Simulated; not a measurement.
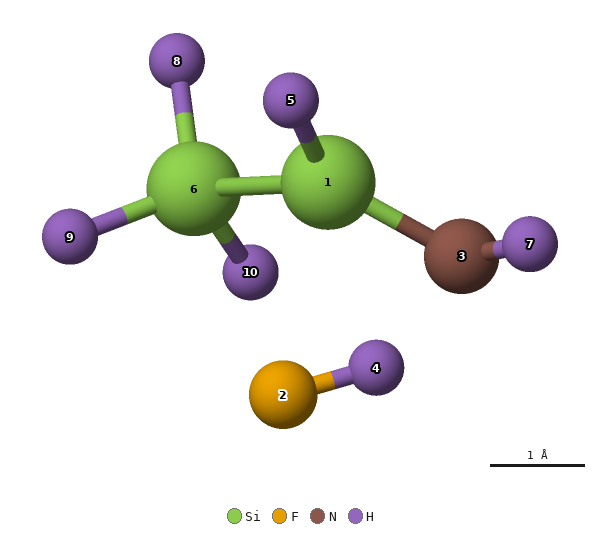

*The structure as given in the input (ball-and-stick view, seen at a tilt; atoms are numbered from 1 in the order of the input).*

Bond lengths as drawn: F–H 1.04 Å, H–N 1.02 Å, H–Si 1.49 to 1.50 Å, N–Si 1.64 Å and Si–Si 2.33 Å.

**Molecular dynamics, with input and output: Si2NH6F (part 1 of 3)**

Si2NH6F, computed with RKS r2SCAN-D4/def2-SVP.

It belongs to a series of runs on one base structure; here: dynamics from the highest image of the converged band. Figures and captions count atoms from 1; the log counts them from 0 in places.

Input
```yaml
crystal:
  periodic: [false, false, false]
  atoms:
    - { symbol: Si, position_ang: [-0.057525, 0.927882, 0.038952] }
    - { symbol: F, position_ang: [1.362782, -0.38194, -1.258576] }
    - { symbol: "N", position_ang: [-0.635504, 0.967388, -1.496113] }
    - { symbol: H, position_ang: [0.533805, 0.046344, -1.722763] }
    - { symbol: H, position_ang: [0.450691, 2.133635, 0.781856] }
    - { symbol: Si, position_ang: [-0.202899, -1.070285, 1.227442] }
    - { symbol: H, position_ang: [-0.748712, 1.845508, -2.000982] }
    - { symbol: H, position_ang: [-1.104091, -0.911469, 2.410995] }
    - { symbol: H, position_ang: [1.156, -1.452676, 1.709955] }
    - { symbol: H, position_ang: [-0.754548, -2.104386, 0.309231] }
basis:
  gaussian: { orbitals: def2-SVP }
hamiltonian:
  xc: r2scan
  dispersion: d4
md:
  timestep: 0.5
  n_steps: 200
  ensemble: nve
  temperature: 100.0
  initial_velocities: maxwell_boltzmann
  seed: 4948
```

Run on 2 threads of AMD EPYC (Zen 5), 16 GiB of memory available, shared host.

Run as:
```bash
dft run input.yaml --threads 2 --pin off --max-ram 3072MiB --backend cpu --events-out ev --progress --plain --runs-dir out
```

Output
```
Engine: dft, x86_64-unknown-linux-gnu
Functional definition: r2SCAN
  parameter k0 = 0.174
  parameter k1 = 0.065
  parameter a1 = 4.9479
  exchange = r2scan_x(k0 = k0, k1 = k1, a1 = a1)
  correlation = r2scan_c
1060 factors; their error is unknown
mean field evaluation 1: about -20038.0544 eV, gradient 6.5e1 eV
mean field evaluation 2: about -19975.2465 eV, gradient 1.4e2 eV
mean field evaluation 4: about -20046.4231 eV, gradient 1.9e1 eV
mean field evaluation 8: about -20047.0630 eV, gradient 1.8e-1 eV
mean field evaluation 16: about -20046.9778 eV, gradient 9.8e-5 eV
mean field -20046.97776893 eV, -736.7128446785 hartree, gradient 3.4e-5 eV, S^2 0.000000; 0 other end points of the search recorded, 0 dependent functions left out
the calculation of the forces begins
reference -20046.97777908 eV, -736.7128450515 hartree; 25, 25 occupied and 69, 69 virtual orbitals, 1060 factors
md step     0: t =     0.00 fs  T =   100.0 K  F+E_penalty+E_count = -20047.02898096 eV  E_kin = 0.103408 eV  conserved = -20046.92557296 eV  (28 SCF iters)
these checks for a lower state are left out or cut short: starts, cluster_reference, orbital_swaps, neighbouring_geometries, increment
1060 factors; their error is unknown
mean field -20046.97468160 eV, -736.7127312214 hartree, gradient 2.3e-5 eV, S^2 0.000000; 0 other end points of the search recorded, 0 dependent functions left out
the calculation of the forces begins
reference -20046.97469176 eV, -736.7127315948 hartree; 25, 25 occupied and 69, 69 virtual orbitals, 1060 factors
md step     1: t =     0.50 fs  T =    97.1 K  F+E_penalty+E_count = -20047.02590848 eV  E_kin = 0.100382 eV  conserved = -20046.92552669 eV  (30 SCF iters)
[... from here on the SCF iterations and repeated set-up lines of each step are left out, up to the last step ...]
md step     2: t =     1.00 fs  T =    89.2 K  F+E_penalty+E_count = -20047.01767639 eV  E_kin = 0.092244 eV  conserved = -20046.92543269 eV  (30 SCF iters)
md step     3: t =     1.50 fs  T =    77.8 K  F+E_penalty+E_count = -20047.00573756 eV  E_kin = 0.080429 eV  conserved = -20046.92530839 eV  (31 SCF iters)
md step     4: t =     2.00 fs  T =    64.6 K  F+E_penalty+E_count = -20046.99202420 eV  E_kin = 0.066847 eV  conserved = -20046.92517706 eV  (31 SCF iters)
md step     5: t =     2.50 fs  T =    51.8 K  F+E_penalty+E_count = -20046.97859543 eV  E_kin = 0.053537 eV  conserved = -20046.92505860 eV  (31 SCF iters)
md step     6: t =     3.00 fs  T =    41.0 K  F+E_penalty+E_count = -20046.96731993 eV  E_kin = 0.042352 eV  conserved = -20046.92496842 eV  (31 SCF iters)
md step     7: t =     3.50 fs  T =    33.6 K  F+E_penalty+E_count = -20046.95962671 eV  E_kin = 0.034711 eV  conserved = -20046.92491583 eV  (30 SCF iters)
md step     8: t =     4.00 fs  T =    30.4 K  F+E_penalty+E_count = -20046.95634862 eV  E_kin = 0.031444 eV  conserved = -20046.92490486 eV  (30 SCF iters)
md step     9: t =     4.50 fs  T =    31.6 K  F+E_penalty+E_count = -20046.95765879 eV  E_kin = 0.032724 eV  conserved = -20046.92493461 eV  (30 SCF iters)
md step    10: t =     5.00 fs  T =    36.8 K  F+E_penalty+E_count = -20046.96308901 eV  E_kin = 0.038090 eV  conserved = -20046.92499945 eV  (31 SCF iters)
md step    11: t =     5.50 fs  T =    45.0 K  F+E_penalty+E_count = -20046.97161399 eV  E_kin = 0.046523 eV  conserved = -20046.92509121 eV  (31 SCF iters)
md step    12: t =     6.00 fs  T =    54.7 K  F+E_penalty+E_count = -20046.98178150 eV  E_kin = 0.056582 eV  conserved = -20046.92519994 eV  (30 SCF iters)
md step    13: t =     6.50 fs  T =    64.4 K  F+E_penalty+E_count = -20046.99187892 eV  E_kin = 0.066566 eV  conserved = -20046.92531318 eV  (30 SCF iters)
md step    14: t =     7.00 fs  T =    72.3 K  F+E_penalty+E_count = -20047.00013748 eV  E_kin = 0.074722 eV  conserved = -20046.92541536 eV  (31 SCF iters)
md step    15: t =     7.50 fs  T =    76.9 K  F+E_penalty+E_count = -20047.00497656 eV  E_kin = 0.079487 eV  conserved = -20046.92548913 eV  (31 SCF iters)
md step    16: t =     8.00 fs  T =    77.1 K  F+E_penalty+E_count = -20047.00527840 eV  E_kin = 0.079759 eV  conserved = -20046.92551932 eV  (30 SCF iters)
md step    17: t =     8.50 fs  T =    72.7 K  F+E_penalty+E_count = -20047.00064680 eV  E_kin = 0.075155 eV  conserved = -20046.92549136 eV  (30 SCF iters)
md step    18: t =     9.00 fs  T =    64.0 K  F+E_penalty+E_count = -20046.99160138 eV  E_kin = 0.066199 eV  conserved = -20046.92540267 eV  (29 SCF iters)
md step    19: t =     9.50 fs  T =    52.6 K  F+E_penalty+E_count = -20046.97960622 eV  E_kin = 0.054341 eV  conserved = -20046.92526487 eV  (30 SCF iters)
md step    20: t =    10.00 fs  T =    40.4 K  F+E_penalty+E_count = -20046.96688085 eV  E_kin = 0.041777 eV  conserved = -20046.92510371 eV  (31 SCF iters)
md step    21: t =    10.50 fs  T =    30.0 K  F+E_penalty+E_count = -20046.95599033 eV  E_kin = 0.031036 eV  conserved = -20046.92495475 eV  (31 SCF iters)
md step    22: t =    11.00 fs  T =    23.6 K  F+E_penalty+E_count = -20046.94928864 eV  E_kin = 0.024434 eV  conserved = -20046.92485434 eV  (23 SCF iters)
md step    23: t =    11.50 fs  T =    22.8 K  F+E_penalty+E_count = -20046.94835668 eV  E_kin = 0.023528 eV  conserved = -20046.92482851 eV  (23 SCF iters)
md step    24: t =    12.00 fs  T =    27.8 K  F+E_penalty+E_count = -20046.95360038 eV  E_kin = 0.028716 eV  conserved = -20046.92488463 eV  (24 SCF iters)
md step    25: t =    12.50 fs  T =    37.8 K  F+E_penalty+E_count = -20046.96413576 eV  E_kin = 0.039127 eV  conserved = -20046.92500913 eV  (31 SCF iters)
md step    26: t =    13.00 fs  T =    51.1 K  F+E_penalty+E_count = -20046.97799836 eV  E_kin = 0.052827 eV  conserved = -20046.92517182 eV  (31 SCF iters)
md step    27: t =    13.50 fs  T =    65.1 K  F+E_penalty+E_count = -20046.99261077 eV  E_kin = 0.067276 eV  conserved = -20046.92533510 eV  (31 SCF iters)
md step    28: t =    14.00 fs  T =    77.3 K  F+E_penalty+E_count = -20047.00536622 eV  E_kin = 0.079901 eV  conserved = -20046.92546498 eV  (31 SCF iters)
md step    29: t =    14.50 fs  T =    85.7 K  F+E_penalty+E_count = -20047.01416334 eV  E_kin = 0.088625 eV  conserved = -20046.92553863 eV  (31 SCF iters)
md step    30: t =    15.00 fs  T =    89.2 K  F+E_penalty+E_count = -20047.01776712 eV  E_kin = 0.092218 eV  conserved = -20046.92554910 eV  (30 SCF iters)
md step    31: t =    15.50 fs  T =    87.5 K  F+E_penalty+E_count = -20047.01593395 eV  E_kin = 0.090432 eV  conserved = -20046.92550218 eV  (30 SCF iters)
md step    32: t =    16.00 fs  T =    81.1 K  F+E_penalty+E_count = -20047.00932793 eV  E_kin = 0.083913 eV  conserved = -20046.92541510 eV  (30 SCF iters)
md step    33: t =    16.50 fs  T =    71.5 K  F+E_penalty+E_count = -20046.99928331 eV  E_kin = 0.073979 eV  conserved = -20046.92530458 eV  (31 SCF iters)
md step    34: t =    17.00 fs  T =    60.3 K  F+E_penalty+E_count = -20046.98751907 eV  E_kin = 0.062331 eV  conserved = -20046.92518847 eV  (30 SCF iters)
md step    35: t =    17.50 fs  T =    49.1 K  F+E_penalty+E_count = -20046.97585581 eV  E_kin = 0.050774 eV  conserved = -20046.92508163 eV  (30 SCF iters)
md step    36: t =    18.00 fs  T =    39.6 K  F+E_penalty+E_count = -20046.96598153 eV  E_kin = 0.040987 eV  conserved = -20046.92499488 eV  (31 SCF iters)
md step    37: t =    18.50 fs  T =    33.2 K  F+E_penalty+E_count = -20046.95927249 eV  E_kin = 0.034337 eV  conserved = -20046.92493587 eV  (32 SCF iters)
md step    38: t =    19.00 fs  T =    30.7 K  F+E_penalty+E_count = -20046.95666008 eV  E_kin = 0.031748 eV  conserved = -20046.92491161 eV  (29 SCF iters)
md step    39: t =    19.50 fs  T =    32.5 K  F+E_penalty+E_count = -20046.95852853 eV  E_kin = 0.033603 eV  conserved = -20046.92492581 eV  (24 SCF iters)
md step    40: t =    20.00 fs  T =    38.4 K  F+E_penalty+E_count = -20046.96465367 eV  E_kin = 0.039675 eV  conserved = -20046.92497901 eV  (24 SCF iters)
md step    41: t =    20.50 fs  T =    47.5 K  F+E_penalty+E_count = -20046.97419352 eV  E_kin = 0.049126 eV  conserved = -20046.92506725 eV  (31 SCF iters)
md step    42: t =    21.00 fs  T =    58.6 K  F+E_penalty+E_count = -20046.98575333 eV  E_kin = 0.060572 eV  conserved = -20046.92518134 eV  (31 SCF iters)
md step    43: t =    21.50 fs  T =    69.9 K  F+E_penalty+E_count = -20046.99754033 eV  E_kin = 0.072234 eV  conserved = -20046.92530597 eV  (31 SCF iters)
md step    44: t =    22.00 fs  T =    79.5 K  F+E_penalty+E_count = -20047.00761114 eV  E_kin = 0.082191 eV  conserved = -20046.92542061 eV  (31 SCF iters)
md step    45: t =    22.50 fs  T =    85.8 K  F+E_penalty+E_count = -20047.01419252 eV  E_kin = 0.088689 eV  conserved = -20046.92550322 eV  (30 SCF iters)
md step    46: t =    23.00 fs  T =    87.5 K  F+E_penalty+E_count = -20047.01602933 eV  E_kin = 0.090494 eV  conserved = -20046.92553543 eV  (30 SCF iters)
md step    47: t =    23.50 fs  T =    84.3 K  F+E_penalty+E_count = -20047.01268551 eV  E_kin = 0.087181 eV  conserved = -20046.92550415 eV  (30 SCF iters)
md step    48: t =    24.00 fs  T =    76.7 K  F+E_penalty+E_count = -20047.00472785 eV  E_kin = 0.079318 eV  conserved = -20046.92541021 eV  (30 SCF iters)
md step    49: t =    24.50 fs  T =    66.2 K  F+E_penalty+E_count = -20046.99370553 eV  E_kin = 0.068437 eV  conserved = -20046.92526823 eV  (30 SCF iters)
md step    50: t =    25.00 fs  T =    54.9 K  F+E_penalty+E_count = -20046.98189995 eV  E_kin = 0.056792 eV  conserved = -20046.92510777 eV  (30 SCF iters)
md step    51: t =    25.50 fs  T =    45.4 K  F+E_penalty+E_count = -20046.97186244 eV  E_kin = 0.046897 eV  conserved = -20046.92496511 eV  (30 SCF iters)
md step    52: t =    26.00 fs  T =    39.6 K  F+E_penalty+E_count = -20046.96584816 eV  E_kin = 0.040974 eV  conserved = -20046.92487404 eV  (31 SCF iters)
md step    53: t =    26.50 fs  T =    39.1 K  F+E_penalty+E_count = -20046.96529370 eV  E_kin = 0.040438 eV  conserved = -20046.92485585 eV  (30 SCF iters)
md step    54: t =    27.00 fs  T =    44.1 K  F+E_penalty+E_count = -20046.97048948 eV  E_kin = 0.045577 eV  conserved = -20046.92491291 eV  (31 SCF iters)
md step    55: t =    27.50 fs  T =    53.7 K  F+E_penalty+E_count = -20046.98054094 eV  E_kin = 0.055512 eV  conserved = -20046.92502903 eV  (31 SCF iters)
md step    56: t =    28.00 fs  T =    66.2 K  F+E_penalty+E_count = -20046.99361766 eV  E_kin = 0.068443 eV  conserved = -20046.92517512 eV  (31 SCF iters)
md step    57: t =    28.50 fs  T =    79.4 K  F+E_penalty+E_count = -20047.00740190 eV  E_kin = 0.082083 eV  conserved = -20046.92531856 eV  (31 SCF iters)
md step    58: t =    29.00 fs  T =    91.1 K  F+E_penalty+E_count = -20047.01959659 eV  E_kin = 0.094165 eV  conserved = -20046.92543169 eV  (29 SCF iters)
md step    59: t =    29.50 fs  T =    99.5 K  F+E_penalty+E_count = -20047.02835953 eV  E_kin = 0.102862 eV  conserved = -20046.92549764 eV  (31 SCF iters)
md step    60: t =    30.00 fs  T =   103.5 K  F+E_penalty+E_count = -20047.03257643 eV  E_kin = 0.107065 eV  conserved = -20046.92551157 eV  (31 SCF iters)
md step    61: t =    30.50 fs  T =   103.0 K  F+E_penalty+E_count = -20047.03195114 eV  E_kin = 0.106473 eV  conserved = -20046.92547785 eV  (31 SCF iters)
md step    62: t =    31.00 fs  T =    98.2 K  F+E_penalty+E_count = -20047.02694697 eV  E_kin = 0.101539 eV  conserved = -20046.92540810 eV  (30 SCF iters)
md step    63: t =    31.50 fs  T =    90.2 K  F+E_penalty+E_count = -20047.01862510 eV  E_kin = 0.093312 eV  conserved = -20046.92531330 eV  (30 SCF iters)
md step    64: t =    32.00 fs  T =    80.5 K  F+E_penalty+E_count = -20047.00844960 eV  E_kin = 0.083242 eV  conserved = -20046.92520777 eV  (30 SCF iters)
md step    65: t =    32.50 fs  T =    70.6 K  F+E_penalty+E_count = -20046.99807361 eV  E_kin = 0.072970 eV  conserved = -20046.92510384 eV  (30 SCF iters)
md step    66: t =    33.00 fs  T =    62.0 K  F+E_penalty+E_count = -20046.98913785 eV  E_kin = 0.064124 eV  conserved = -20046.92501339 eV  (30 SCF iters)
md step    67: t =    33.50 fs  T =    56.2 K  F+E_penalty+E_count = -20046.98307542 eV  E_kin = 0.058128 eV  conserved = -20046.92494740 eV  (31 SCF iters)
md step    68: t =    34.00 fs  T =    54.2 K  F+E_penalty+E_count = -20046.98092929 eV  E_kin = 0.056013 eV  conserved = -20046.92491624 eV  (31 SCF iters)
md step    69: t =    34.50 fs  T =    56.3 K  F+E_penalty+E_count = -20046.98319221 eV  E_kin = 0.058266 eV  conserved = -20046.92492632 eV  (24 SCF iters)
md step    70: t =    35.00 fs  T =    62.6 K  F+E_penalty+E_count = -20046.98970174 eV  E_kin = 0.064722 eV  conserved = -20046.92497960 eV  (30 SCF iters)
md step    71: t =    35.50 fs  T =    72.1 K  F+E_penalty+E_count = -20046.99961625 eV  E_kin = 0.074546 eV  conserved = -20046.92507054 eV  (30 SCF iters)
md step    72: t =    36.00 fs  T =    83.5 K  F+E_penalty+E_count = -20047.01150129 eV  E_kin = 0.086314 eV  conserved = -20046.92518736 eV  (30 SCF iters)
md step    73: t =    36.50 fs  T =    95.0 K  F+E_penalty+E_count = -20047.02352405 eV  E_kin = 0.098212 eV  conserved = -20046.92531236 eV  (31 SCF iters)
md step    74: t =    37.00 fs  T =   104.7 K  F+E_penalty+E_count = -20047.03373710 eV  E_kin = 0.108313 eV  conserved = -20046.92542419 eV  (31 SCF iters)
md step    75: t =    37.50 fs  T =   111.1 K  F+E_penalty+E_count = -20047.04041128 eV  E_kin = 0.114909 eV  conserved = -20046.92550214 eV  (31 SCF iters)
md step    76: t =    38.00 fs  T =   113.0 K  F+E_penalty+E_count = -20047.04236305 eV  E_kin = 0.116832 eV  conserved = -20046.92553067 eV  (31 SCF iters)
md step    77: t =    38.50 fs  T =   110.0 K  F+E_penalty+E_count = -20047.03921215 eV  E_kin = 0.113713 eV  conserved = -20046.92549936 eV  (30 SCF iters)
md step    78: t =    39.00 fs  T =   102.6 K  F+E_penalty+E_count = -20047.03152221 eV  E_kin = 0.106112 eV  conserved = -20046.92540984 eV  (29 SCF iters)
md step    79: t =    39.50 fs  T =    92.3 K  F+E_penalty+E_count = -20047.02076261 eV  E_kin = 0.095485 eV  conserved = -20046.92527730 eV  (31 SCF iters)
md step    80: t =    40.00 fs  T =    81.2 K  F+E_penalty+E_count = -20047.00906920 eV  E_kin = 0.083942 eV  conserved = -20046.92512671 eV  (30 SCF iters)
md step    81: t =    40.50 fs  T =    71.4 K  F+E_penalty+E_count = -20046.99883567 eV  E_kin = 0.073844 eV  conserved = -20046.92499118 eV  (31 SCF iters)
md step    82: t =    41.00 fs  T =    65.1 K  F+E_penalty+E_count = -20046.99220540 eV  E_kin = 0.067304 eV  conserved = -20046.92490097 eV  (30 SCF iters)
md step    83: t =    41.50 fs  T =    63.6 K  F+E_penalty+E_count = -20046.99059943 eV  E_kin = 0.065723 eV  conserved = -20046.92487657 eV  (31 SCF iters)
md step    84: t =    42.00 fs  T =    67.2 K  F+E_penalty+E_count = -20046.99440343 eV  E_kin = 0.069482 eV  conserved = -20046.92492192 eV  (32 SCF iters)
md step    85: t =    42.50 fs  T =    75.3 K  F+E_penalty+E_count = -20047.00290522 eV  E_kin = 0.077881 eV  conserved = -20046.92502421 eV  (31 SCF iters)
md step    86: t =    43.00 fs  T =    86.4 K  F+E_penalty+E_count = -20047.01449022 eV  E_kin = 0.089332 eV  conserved = -20046.92515847 eV  (31 SCF iters)
md step    87: t =    43.50 fs  T =    98.4 K  F+E_penalty+E_count = -20047.02702599 eV  E_kin = 0.101731 eV  conserved = -20046.92529530 eV  (32 SCF iters)
md step    88: t =    44.00 fs  T =   109.2 K  F+E_penalty+E_count = -20047.03832032 eV  E_kin = 0.112912 eV  conserved = -20046.92540825 eV  (31 SCF iters)
md step    89: t =    44.50 fs  T =   117.1 K  F+E_penalty+E_count = -20047.04653766 eV  E_kin = 0.121059 eV  conserved = -20046.92547891 eV  (31 SCF iters)
md step    90: t =    45.00 fs  T =   120.9 K  F+E_penalty+E_count = -20047.05049437 eV  E_kin = 0.124996 eV  conserved = -20046.92549879 eV  (31 SCF iters)
md step    91: t =    45.50 fs  T =   120.2 K  F+E_penalty+E_count = -20047.04980171 eV  E_kin = 0.124333 eV  conserved = -20046.92546911 eV  (31 SCF iters)
md step    92: t =    46.00 fs  T =   115.5 K  F+E_penalty+E_count = -20047.04486248 eV  E_kin = 0.119463 eV  conserved = -20046.92539926 eV  (31 SCF iters)
md step    93: t =    46.50 fs  T =   107.8 K  F+E_penalty+E_count = -20047.03674360 eV  E_kin = 0.111443 eV  conserved = -20046.92530109 eV  (30 SCF iters)
md step    94: t =    47.00 fs  T =    98.4 K  F+E_penalty+E_count = -20047.02697176 eV  E_kin = 0.101782 eV  conserved = -20046.92519002 eV  (31 SCF iters)
md step    95: t =    47.50 fs  T =    89.2 K  F+E_penalty+E_count = -20047.01728100 eV  E_kin = 0.092197 eV  conserved = -20046.92508378 eV  (31 SCF iters)
md step    96: t =    48.00 fs  T =    81.6 K  F+E_penalty+E_count = -20047.00934580 eV  E_kin = 0.084349 eV  conserved = -20046.92499694 eV  (31 SCF iters)
md step    97: t =    48.50 fs  T =    77.0 K  F+E_penalty+E_count = -20047.00454196 eV  E_kin = 0.079601 eV  conserved = -20046.92494078 eV  (29 SCF iters)
md step    98: t =    49.00 fs  T =    76.2 K  F+E_penalty+E_count = -20047.00375794 eV  E_kin = 0.078835 eV  conserved = -20046.92492307 eV  (31 SCF iters)
md step    99: t =    49.50 fs  T =    79.6 K  F+E_penalty+E_count = -20047.00727527 eV  E_kin = 0.082329 eV  conserved = -20046.92494611 eV  (30 SCF iters)
md step   100: t =    50.00 fs  T =    86.8 K  F+E_penalty+E_count = -20047.01473278 eV  E_kin = 0.089727 eV  conserved = -20046.92500608 eV  (31 SCF iters)
md step   101: t =    50.50 fs  T =    96.8 K  F+E_penalty+E_count = -20047.02517963 eV  E_kin = 0.100084 eV  conserved = -20046.92509553 eV  (31 SCF iters)
md step   102: t =    51.00 fs  T =   108.3 K  F+E_penalty+E_count = -20047.03720457 eV  E_kin = 0.112002 eV  conserved = -20046.92520227 eV  (31 SCF iters)
md step   103: t =    51.50 fs  T =   119.7 K  F+E_penalty+E_count = -20047.04913297 eV  E_kin = 0.123822 eV  conserved = -20046.92531098 eV  (31 SCF iters)
md step   104: t =    52.00 fs  T =   129.5 K  F+E_penalty+E_count = -20047.05926831 eV  E_kin = 0.133862 eV  conserved = -20046.92540599 eV  (31 SCF iters)
```

The r2SCAN-D4/def2-SVP dynamics run behind this (10 atoms in its input) needed 3.3 min of wall time on 2 threads of AMD EPYC 9R45 (Zen 5). The machine was shared, so the time is rough. The program was a development build.
